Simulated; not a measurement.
# 2H-MoOSe monolayer in a perpendicular field

Aim: how the 2H-MoOSe monolayer screens a field along its normal, and what the field does to its bands. A positive field points along +c.

Method: plane-wave DFT, PBE-D3(BJ), built-in PAW (set soft_1); PAW set soft_1.

## Step 1: The structure

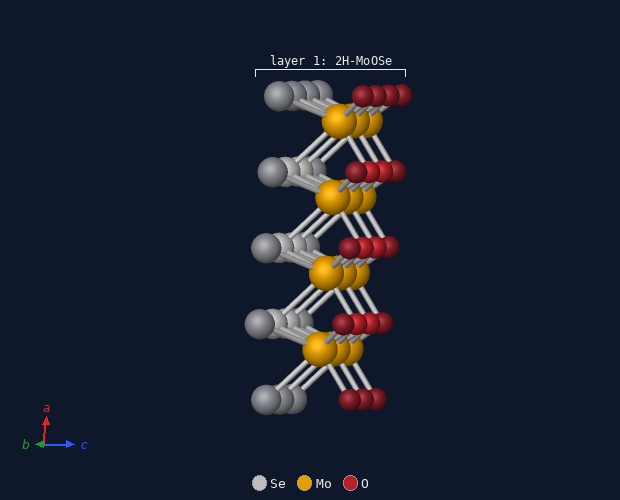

The cell as given, from the side, with the c axis across the page (selenium light grey, molybdenum orange, oxygen red). 3×2×1 cells are drawn. Some periodic images of atoms are drawn too.

The cell holds 3 atoms: 1 Se, 1 Mo and 1 O. Its edges and angles: a = 3.074 Å, b = 3.074 Å, c = 36.966 Å, α = 90.0°, β = 90.0°, γ = 120.0°. Vacuum lies along c.

## Step 2: Relaxation

The starting cell is a guess, so the in-plane lattice and the atoms are relaxed first, with the slab cut off from its images along the normal.

Input file input.yaml:

```yaml
crystal:
  lattice:
    - [3.073852, 0.0, 0.0]
    - [-1.536926, 2.6620339195, 0.0]
    - [0.0, 0.0, 36.9660770072]
  atoms:
    - { symbol: Se, position: [0.3333333333, 0.6666666667, 0.4598810958] }
    - { symbol: Mo, position: [0.0, 0.0, 0.511504846] }
    - { symbol: O, position: [0.3333333333, 0.6666666667, 0.5401189042] }
  periodic: [true, true, false]
kpoints:
  mp_grid: { grid: [12, 12, 1] }
hamiltonian:
  xc: pbe
  dispersion: d3bj
  pseudopotentials: { kind: paw, paw: { folder: soft_1 } }
scf:
  occupations: { method: fermi_dirac, width: 0.05 }
  convergence: { dr2_threshold: 1.0e-09 }
relax:
  f_tol: 0.004
  max_steps: 90
  cell: {}
output:
  write_potential: true
  write_density: true
  volumetric_format: npy
```

Command:

```bash
> dft run input.yaml --threads 2 --pin off --max-ram 3072MiB --backend cpu --events-out ev --progress --plain --runs-dir out
```

Numbers of over 12 decimals in the logs are rounded to 6 here.

The log of the run:

```text
Warning: relax.cell: scf.convergence.dr2_threshold = 1e-9 eV is looser than the 1.7844486774e-10 eV advised for a relaxation that steers and ends on the stress (1e-10 eV for each atom of the cell: 3, times the square of relax.cell.stress_2d_tol = 0.05 N/m over 13.0 Å (the atoms' height at the walk's start and 5 Å past either face), 3.856e-2 GPa, over a crystal's default 0.05). What an SCF threshold leaves in a stress goes as its square root, and in the free energy as the threshold itself, and one threshold admits the most on a small cell: [figures from the program's tests cut] Set scf.convergence.dr2_threshold to 1.7844486774e-10 eV or tighter. [rest of the remark cut]
Engine: dft, aarch64-unknown-linux-gnu
Pseudopotentials: kind: paw
Pseudopotential: Se, paw, valence charge 16, recommended cutoff 420 eV (normal), soft_1/Se.paw
Pseudopotential: Mo, paw, valence charge 14, recommended cutoff 420 eV (normal), soft_1/Mo.paw
Pseudopotential: O, paw, valence charge 6, recommended cutoff 420 eV (normal), soft_1/O.paw
Functional definition: PBE
  parameter kappa = 0.804
  parameter beta = 0.066725
  exchange = pbe_x(kappa = kappa, mu = beta*pi^2/3)
  correlation = pbe_c(beta = beta)
Crystal: 3 atoms, lattice volume = 302.482 Å³
Basis set: ecut = 420 eV, 5895 PW (Γ), exchange–correlation on 48×48×500 points (8 copies of the dense FFT grid, shifted against one another)
Bands: 22, of which v1, the nominal top of the filled ones, is band 18 counted from 1 (17 counted from 0)
Symmetry: 6 space group operations
Space group: P3m1 (ITA 156), of the structure as read, at distance tolerance 6.7e-5 Å
k-points: 19 of 144 (time reversal used)
Non-local potential: Se, projectors of the file, l = 0: 2, l = 1: 2, l = 2: 3, l = 3: 1
Non-local potential: Mo, projectors of the file, l = 0: 3, l = 1: 2, l = 2: 2, l = 3: 1
Non-local potential: O, projectors of the file, l = 0: 2, l = 1: 2, l = 2: 1
PAW form: soft (Blöchl's): semilocal exchange-correlation on the pseudo side does not see the compensation charge
PAW one-centre angular grid: Se, 590 points (default); XC on 64 Gauss nodes
PAW one-centre angular grid: Mo, 590 points (default); XC on 64 Gauss nodes
PAW one-centre angular grid: O, 110 points (default); XC on 64 Gauss nodes
Initial density: superposition of atomic densities (neutral atoms: chi_scale 0, normalization atom)
Initial wavefunctions: pseudopotential atomic-orbital guess
Functional: x = pbe(κ = 0.804, μ = 0.219515), c = pbe(β = 0.066725)
SCF iter   1: F=—  HF=-10997.249248 eV  |F-HF|=—  |Δ(HF+E_count)|=         —  Δρ=6.01e-2  dr2=1.36e1  ethr=3.10e-3  ⟨swp⟩=15.8  Hψ=3397  notcnv=0
preconditioner: auto → Resta (q_TF=auto, 1.913 Å⁻¹)  ε∞=2.0  [insulator: Δε(μ)=1.563 eV  Ē_g=8.737 eV  σ=0.050 eV  W_gap=1.00  n_scr=22 (ndim 8)  ℏωp=8.5 eV  f_vac=0.816  D(μ)=0.00/eV (n_scr^D=0)  ε∞_Penn≈2.0  vacuum switching on, ρ_ref=5.5e-3 e/Å³]
SCF iter   2: F=—  HF=-10996.394925 eV  |F-HF|=—  |Δ(HF+E_count)|=   8.54e-1  Δρ=7.26e-2  dr2=2.08e1  ethr=3.10e-3  ⟨swp⟩=5.2  Hψ=1499  notcnv=0
preconditioner: auto → LDOS  [metal: Δε(μ)=0.044 eV  Ē_g=8.144 eV  σ=0.050 eV  W_gap=0.22  n_scr=22 (ndim 8)  ℏωp=9.1 eV  f_vac=0.820  D(μ)=1.10/eV (n_scr^D=8)  β→1.0]
SCF iter   3: F=—  HF=-10994.141060 eV  |F-HF|=—  |Δ(HF+E_count)|=    2.25e0  Δρ=9.39e-3  dr2=5.26e-1  ethr=3.10e-3  ⟨swp⟩=4.7  Hψ=1189  notcnv=0
SCF iter   4: F=—  HF=-10994.092037 eV  |F-HF|=—  |Δ(HF+E_count)|=   4.90e-2  Δρ=5.75e-3  dr2=3.87e-1  ethr=1.46e-3  ⟨swp⟩=3.6  Hψ=890  notcnv=0
SCF iter   5: F=—  HF=-10994.061348 eV  |F-HF|=—  |Δ(HF+E_count)|=   3.07e-2  Δρ=1.85e-3  dr2=2.64e-2  ethr=1.08e-3  ⟨swp⟩=2.3  Hψ=566  notcnv=0
SCF iter   6: F=—  HF=-10994.062186 eV  |F-HF|=—  |Δ(HF+E_count)|=   8.38e-4  Δρ=1.32e-3  dr2=9.10e-3  ethr=7.32e-5  ⟨swp⟩=3.1  Hψ=949  notcnv=0
SCF iter   7: F=—  HF=-10994.060935 eV  |F-HF|=—  |Δ(HF+E_count)|=   1.25e-3  Δρ=1.91e-4  dr2=1.57e-4  ethr=2.53e-5  ⟨swp⟩=2.7  Hψ=634  notcnv=0
SCF iter   8: F=—  HF=-10994.060993 eV  |F-HF|=—  |Δ(HF+E_count)|=   5.81e-5  Δρ=6.36e-5  dr2=6.32e-6  ethr=4.36e-7  ⟨swp⟩=3.4  Hψ=898  notcnv=0
SCF iter   9: F=—  HF=-10994.060984 eV  |F-HF|=—  |Δ(HF+E_count)|=   9.04e-6  Δρ=3.52e-5  dr2=5.73e-6  ethr=1.75e-8  ⟨swp⟩=3.7  Hψ=979  notcnv=0
SCF iter  10: F=—  HF=-10994.060984 eV  |F-HF|=—  |Δ(HF+E_count)|=   3.52e-8  Δρ=6.02e-6  dr2=1.19e-7  ethr=1.59e-8  ⟨swp⟩=3.8  Hψ=908  notcnv=0
SCF iter  11: F=—  HF=-10994.060955 eV  |F-HF|=—  |Δ(HF+E_count)|=   2.98e-5  Δρ=1.30e-6  dr2=5.04e-9  ethr=3.31e-10  ⟨swp⟩=3.3  Hψ=939  notcnv=0
SCF iter  12: F=-10994.060955 eV  HF=-10994.060955 eV  |F-HF|=6.29e-9  |Δ(HF+E_count)|=   1.78e-8  Δρ=3.93e-7  dr2=3.24e-10  ethr=2.78e-12  ⟨swp⟩=14.2  Hψ=3626  notcnv=0
SCF 1 converged in 12 iterations: F = -10994.060955 eV  dr2 = 3.24e-10
  greatest PAW one-centre occupation: 1.000 electrons in one spin orbital (limit 2), on the Se atom at site 0 (counted from 0), in its partial waves of l = 2
relax step   1: F+E_penalty+E_count = -10994.06095456 eV  Δ(F+E_penalty+E_count) = +0.000e0 eV  max|allowed force component| = 2.337e0 eV/Å  Δτ_max = 0.0000 Å  P = -2.861 N/m  Ω = 302.482 Å³  fix = [c, alpha, beta]  reactions: c +0.000 N/m  (12 SCF iters, accepted)
Crystal: 3 atoms, lattice volume = 295.904 Å³
Basis set: ecut = 420 eV, 5751 PW (Γ), exchange–correlation on 48×48×500 points (8 copies of the dense FFT grid, shifted against one another)
Initial density: handed on by an earlier stage of this run
Initial wavefunctions: those handed on with the density
iter 1 solved again at ethr=2.35e-4 eV; its pass at ethr=3.10e-3 eV (dr2=8.46e-2 eV) is discarded
SCF iter   1: F=—  HF=-10994.048207 eV  |F-HF|=—  |Δ(HF+E_count)|=         —  Δρ=5.79e-3  dr2=8.30e-2  ethr=2.35e-4  ⟨swp⟩=2.7  Hψ=3839  notcnv=0
preconditioner: auto → Resta (q_TF=auto, 1.921 Å⁻¹)  ε∞=2.0  [insulator: Δε(μ)=0.863 eV  Ē_g=9.377 eV  σ=0.050 eV  W_gap=1.00  n_scr=22 (ndim 8)  ℏωp=9.2 eV  f_vac=0.832  D(μ)=0.00/eV (n_scr^D=0)  ε∞_Penn≈2.0  vacuum switching on, ρ_ref=6.4e-3 e/Å³]
SCF iter   2: F=—  HF=-10994.051851 eV  |F-HF|=—  |Δ(HF+E_count)|=   3.64e-3  Δρ=3.78e-3  dr2=1.27e-1  ethr=2.31e-4  ⟨swp⟩=4.2  Hψ=814  notcnv=0
SCF iter   3: F=—  HF=-10994.046677 eV  |F-HF|=—  |Δ(HF+E_count)|=   5.17e-3  Δρ=2.70e-3  dr2=6.68e-2  ethr=2.31e-4  ⟨swp⟩=3.9  Hψ=836  notcnv=0
SCF iter   4: F=—  HF=-10994.042453 eV  |F-HF|=—  |Δ(HF+E_count)|=   4.22e-3  Δρ=1.31e-3  dr2=1.10e-2  ethr=1.86e-4  ⟨swp⟩=2.4  Hψ=612  notcnv=0
SCF iter   5: F=—  HF=-10994.041673 eV  |F-HF|=—  |Δ(HF+E_count)|=   7.80e-4  Δρ=4.00e-4  dr2=4.46e-4  ethr=3.04e-5  ⟨swp⟩=2.5  Hψ=648  notcnv=0
[...]
SCF iter   6: F=—  HF=-10994.216046 eV  |F-HF|=—  |Δ(HF+E_count)|=   2.80e-5  Δρ=7.93e-5  dr2=9.79e-6  ethr=6.53e-7  ⟨swp⟩=3.2  Hψ=901  notcnv=0
SCF iter   7: F=—  HF=-10994.216007 eV  |F-HF|=—  |Δ(HF+E_count)|=   3.90e-5  Δρ=3.06e-5  dr2=2.01e-6  ethr=2.72e-8  ⟨swp⟩=3.8  Hψ=982  notcnv=0
SCF iter   8: F=—  HF=-10994.215975 eV  |F-HF|=—  |Δ(HF+E_count)|=   3.22e-5  Δρ=9.16e-6  dr2=1.78e-7  ethr=5.58e-9  ⟨swp⟩=2.8  Hψ=823  notcnv=0
SCF iter   9: F=—  HF=-10994.215975 eV  |F-HF|=—  |Δ(HF+E_count)|=   3.14e-8  Δρ=1.85e-6  dr2=1.56e-8  ethr=4.94e-10  ⟨swp⟩=3.3  Hψ=950  notcnv=0
SCF iter  10: F=—  HF=-10994.215975 eV  |F-HF|=—  |Δ(HF+E_count)|=   2.06e-8  Δρ=7.17e-7  dr2=1.89e-9  ethr=4.32e-11  ⟨swp⟩=4.7  Hψ=1056  notcnv=0
SCF iter  11: F=—  HF=-10994.215975 eV  |F-HF|=—  |Δ(HF+E_count)|=   9.37e-9  Δρ=2.91e-7  dr2=1.28e-9  ethr=2.78e-12  ⟨swp⟩=12.8  Hψ=3279  notcnv=0
SCF iter  12: F=—  HF=-10994.215975 eV  |F-HF|=—  |Δ(HF+E_count)|=  4.98e-10  Δρ=3.20e-7  dr2=1.05e-9  ethr=2.78e-12  ⟨swp⟩=11.2  Hψ=2763  notcnv=0
SCF iter  13: F=-10994.215975 eV  HF=-10994.215975 eV  |F-HF|=1.82e-11  |Δ(HF+E_count)|=  9.82e-11  Δρ=1.10e-7  dr2=1.85e-10  ethr=2.78e-12  ⟨swp⟩=9.9  Hψ=2437  notcnv=0
SCF 3 converged in 13 iterations: F = -10994.215975 eV  dr2 = 1.85e-10
relax step   3: F+E_penalty+E_count = -10994.21597477 eV  Δ(F+E_penalty+E_count) = -1.550e-1 eV  max|allowed force component| = 5.490e-1 eV/Å  Δτ_max = 0.0572 Å  P = -0.126 N/m  Ω = 295.060 Å³  energy of the carried Pulay correction = +1.207e-3 eV  fix = [c, alpha, beta]  reactions: c -0.000 N/m  (13 SCF iters, accepted)
[...]
relax step   4: F+E_penalty+E_count = -10994.22709178 eV  Δ(F+E_penalty+E_count) = -1.112e-2 eV  max|allowed force component| = 8.615e-2 eV/Å  Δτ_max = 0.0300 Å  P = +0.208 N/m  Ω = 296.732 Å³  energy of the carried Pulay correction = +9.321e-4 eV  fix = [c, alpha, beta]  reactions: c +0.000 N/m  (10 SCF iters, accepted)
[...]
relax step   5: F+E_penalty+E_count = -10994.22723543 eV  Δ(F+E_penalty+E_count) = -1.437e-4 eV  max|allowed force component| = 1.912e-2 eV/Å  Δτ_max = 0.0017 Å  P = -0.023 N/m  Ω = 297.161 Å³  energy of the carried Pulay correction = +8.619e-4 eV  fix = [c, alpha, beta]  reactions: c -0.000 N/m  (7 SCF iters, accepted)
[...]
relax step   6: F+E_penalty+E_count = -10994.22727772 eV  Δ(F+E_penalty+E_count) = -4.229e-5 eV  max|allowed force component| = 2.845e-3 eV/Å  Δτ_max = 0.0011 Å  P = +0.008 N/m  Ω = 297.000 Å³  energy of the carried Pulay correction = +8.883e-4 eV  fix = [c, alpha, beta]  reactions: c +0.000 N/m  (7 SCF iters, accepted)
Initial wavefunctions: pseudopotential atomic-orbital guess (no wavefunctions were taken with the density)
iter 1 solved again at ethr=7.71e-8 eV; its pass at ethr=3.10e-3 eV (dr2=2.77e-5 eV) is discarded
SCF iter   1: F=—  HF=-10994.226519 eV  |F-HF|=—  |Δ(HF+E_count)|=         —  Δρ=3.15e-5  dr2=4.46e-7  ethr=7.71e-8  ⟨swp⟩=6.8  Hψ=5565  notcnv=0
preconditioner: auto → Resta (q_TF=auto, 1.919 Å⁻¹)  ε∞=2.0  [insulator: Δε(μ)=0.891 eV  Ē_g=9.072 eV  σ=0.050 eV  W_gap=1.00  n_scr=22 (ndim 8)  ℏωp=9.1 eV  f_vac=0.827  D(μ)=0.00/eV (n_scr^D=0)  ε∞_Penn≈2.0  vacuum switching on, ρ_ref=6.0e-3 e/Å³]
SCF iter   2: F=—  HF=-10994.226460 eV  |F-HF|=—  |Δ(HF+E_count)|=   5.92e-5  Δρ=1.57e-5  dr2=3.59e-7  ethr=1.24e-9  ⟨swp⟩=4.1  Hψ=1013  notcnv=0
SCF iter   3: F=—  HF=-10994.226460 eV  |F-HF|=—  |Δ(HF+E_count)|=   1.79e-7  Δρ=1.30e-5  dr2=8.55e-7  ethr=9.97e-10  ⟨swp⟩=2.8  Hψ=662  notcnv=0  recentre
SCF iter   4: F=—  HF=-10994.226460 eV  |F-HF|=—  |Δ(HF+E_count)|=   3.79e-8  Δρ=3.50e-6  dr2=1.49e-7  ethr=9.97e-10  ⟨swp⟩=2.9  Hψ=663  notcnv=0
SCF iter   5: F=—  HF=-10994.226460 eV  |F-HF|=—  |Δ(HF+E_count)|=   9.62e-9  Δρ=1.26e-6  dr2=2.64e-9  ethr=4.13e-10  ⟨swp⟩=2.5  Hψ=545  notcnv=0
SCF iter   6: F=-10994.226460 eV  HF=-10994.226460 eV  |F-HF|=2.95e-10  |Δ(HF+E_count)|=   1.59e-9  Δρ=5.72e-7  dr2=7.00e-10  ethr=2.78e-12  ⟨swp⟩=17.1  Hψ=3932  notcnv=0
SCF 7 converged in 6 iterations: F = -10994.226460 eV  dr2 = 7.00e-10
relax step   7: F+E_penalty+E_count = -10994.22646007 eV  Δ(F+E_penalty+E_count) = +8.177e-4 eV  max|allowed force component| = 3.088e-3 eV/Å  Δτ_max = 0.0000 Å  P = -0.010 N/m  Ω = 297.000 Å³  fix = [c, alpha, beta]  reactions: c -0.000 N/m  stress off target by 9.97e-3 N/m on what of the cell is left free  SCF on the basis re-selected at this cell (its energy is not comparable with the rows above)  (6 SCF iters)
basis re-selected at this cell: Δ(F+E_penalty+E_count) = +8.177e-4 eV, ΔP = -0.018 N/m vs the last step (what re-selecting the basis moved, of the pressure what is left beyond the Pulay correction that the steps carried, after the strain that the cell walked since its last selection, with what the two solves' SCF thresholds leave and, on support functions, any second-order correction that the steps lacked; it is no m [...]
WARN: The input density's exchange-correlation potential varies sharply where the density is thin. Do not read a vacuum level from v_tot or v_xc, or from such a field of the output density. On a cell that repeats whose density bears no net charge and no dipole along the vacuum's axis use v_es (v_loc + v_h of the components); under efield.dipole_correction with no amplitude use v_es + v_field, which holds any external [...]
SCF converged after 6 iterations
Free energy (F): -10994.226460 eV
Harris-Foulkes:  -10994.226460 eV  (|F-HF|=2.95e-10)
Internal energy: -10994.226456 eV  (E = F + TS)
E sigma→0 (E₀):  -10994.226458 eV
Entropy (-TS):   -0.000005 eV (-0.002 meV/atom)
Fermi energy:    -4.874830 eV
--- Per-component energies (eV) ---
  E_band       = -1135.190005
  E_kinetic    = 700.641131
  E_local      = -118138.022940  (includes V_loc(G=0)·N_el)
  E_nonlocal   = -154.893032
  E_hartree    = 58623.808998
  E_xc         = -333.233379
  E_vxc        = -401.859152  (∫ρ·V_xc dr)
  E_paw        = -5502.999473  (= ΣΔE_a)
  E_vpaw       = -388.674480  (= ΣTr[D̂ρ^β])
  E_aug_tail   = 0.000435  (compensation charges beyond the density's cutoff)
  E_ewald      = 53811.237086
  E_disp       = -0.765281  (pairwise vdW)
  E_smearing   = -0.000005  (= −TS)
  E_closure    = -0.000000  (closes the sum)
  Σ components = -10994.226460   (vs F -10994.226460, Δ=0.00e0)
--- Forces (eV/Å), atoms counted from 1 ---
  atom   1  Se     0.00000000    -0.00000000    -0.00143375
  atom   2  Mo     0.00000000    -0.00000000     0.00308581
  atom   3  O      0.00000000    -0.00000000    -0.00165928
  max |Σ_I F_I| component: 7.23e-6 eV/Å
--- 2D stress c σ (N/m, compression-positive) ---
       -0.009974       0.000000       0.000000
        0.000000      -0.009974       0.000000
        0.000000       0.000000      -0.000000
  P = ½ c Tr σ = -0.0100 N/m
--- Band table (eV; the first three rows and the last of 19) ---
  k-point 0: bands = [... 14 lower, -9.0589, -6.9624, -6.9624, -5.3063, -3.2336, -3.2336, -2.3133, -2.3133]
  k-point 1: bands = [... 14 lower, -8.9725, -7.2209, -7.0565, -5.4163, -3.2933, -3.1743, -2.7918, -2.3378]
  k-point 2: bands = [... 14 lower, -8.9011, -7.8797, -7.2312, -5.8092, -3.7191, -3.2015, -2.9981, -2.2239]
  k-point 18: bands = [... 14 lower, -10.0877, -9.2956, -8.3339, -6.4295, -4.4147, -3.0283, -2.2288, -1.7229]
  the weakly bound empty levels are not read free of the cell's end (no_gap_told)
--- Relaxed structure (6 steps of the walk, 5 accepted, 1 SCFs on fresh bases) ---
  F+E_penalty+E_count = -10994.22646007 eV   max|allowed force component| = 3.088e-3 eV/Å   (the final SCF, on the basis selected at the relaxed cell)
  cell:  # Å, volume = 297.0000 Å³
    - [3.045869, 0.0, 0]
    - [-1.522934, 2.637800, 0]
    - [0, 0, 36.9660770072]
  atoms:
    - { symbol: Se, position: [0.333333, 0.666667, 0.461801] }
    - { symbol: Mo, position: [0, -3.700743415524894e-17, 0.509748] }
    - { symbol: O, position: [0.333333, 0.666667, 0.539956] }
```

Wall time 47 s (2 threads of Arm Neoverse V2, shared host); peak memory 0.55 GiB; 93 s of CPU time.

Step by step:

| step | energy less that of the first step (eV) | largest force component (eV/Å) | volume (Å³) |
| --- | --- | --- | --- |
| 1 | 0.0000 | 2.3370 | 302.48 |
| 2 | 0.0192 | 2.8522 | 295.90 |
| 3 | -0.1550 | 0.5490 | 295.06 |
| 4 | -0.1661 | 0.0861 | 296.73 |
| 5 | -0.1663 | 0.0191 | 297.16 |
| 6 | -0.1663 | 0.0028 | 297.00 |
| 7* | -0.1655 | 0.0031 | 297.00 |

Relaxation steps marked * repeat the geometry before them on a plane-wave basis chosen anew for their cell, so energy and pressure can jump there. Relaxation step 2 was tried and not accepted.

The run keeps the 6 symmetry operations that it works with, so distortions that break them were not tested.

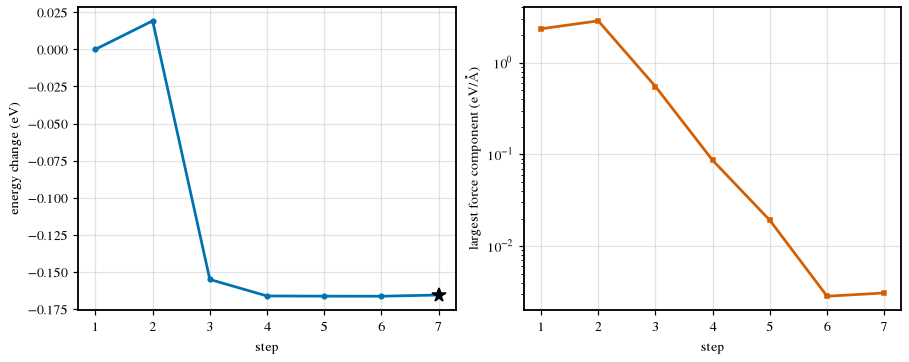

Energy and largest force along the relaxation. Stars mark steps on a basis chosen anew.

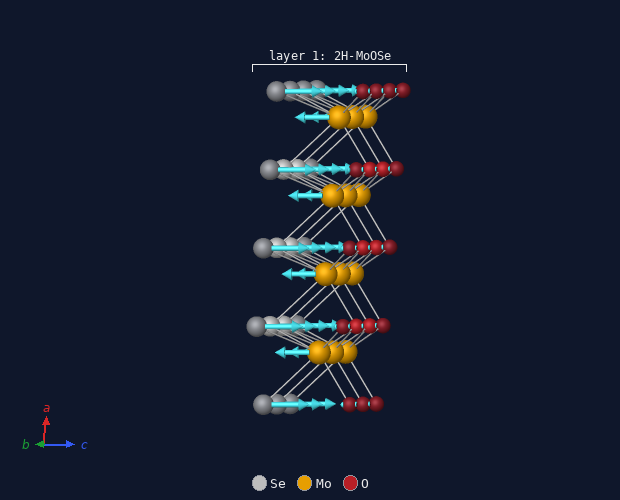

Displacements in the relaxation, exaggerated, measured against the changing cell; the longest in the cell stands for 0.07 Å. 3×2×1 cells are drawn. Some periodic images of atoms are drawn too.

| cell as run | before | after | change |
| --- | --- | --- | --- |
| a (Å) | 3.074 | 3.046 | -0.9 % |
| b (Å) | 3.074 | 3.046 | -0.9 % |

The atoms that moved most (Å, along periodic axes as changes of fractional coordinates times the final cell, across vacuum about the mean position):

| atom | dx | dy | dz | length |
| --- | --- | --- | --- | --- |
| Se1 | 0.000 | 0.000 | 0.071 | 0.071 |
| Mo2 | 0.000 | 0.000 | -0.065 | 0.065 |
| O3 | 0.000 | 0.000 | -0.006 | 0.006 |

The relaxed structure:

```
Se Mo O
1.0
     3.04587    0.00000    0.00000
    -1.52293    2.63780    0.00000
     0.00000    0.00000   36.96608
Se Mo O
1 1 1
Direct
  0.33333 0.66667 0.46180
  0.00000 0.00000 0.50975
  0.33333 0.66667 0.53996
```

The lattice constant a goes from 3.074 to 3.046 Å.

(Part 1 of 2 ends here.)

[Logs are printed without paths, hosts, clocks, repeated set-up lines and the standing remarks that a program may print on its own settings, such as how far it seeks lower states.]

[Hosts, paths, dates, database ids (printed as entryN), source tags and the programs' standing remarks are cut or masked in the printed files.]

[Maps of the electrostatic potential energy from the program leave out the sawtooth potential of an applied field or a dipole correction, so their vacuum need not be flat; planar profiles and work functions include it.]
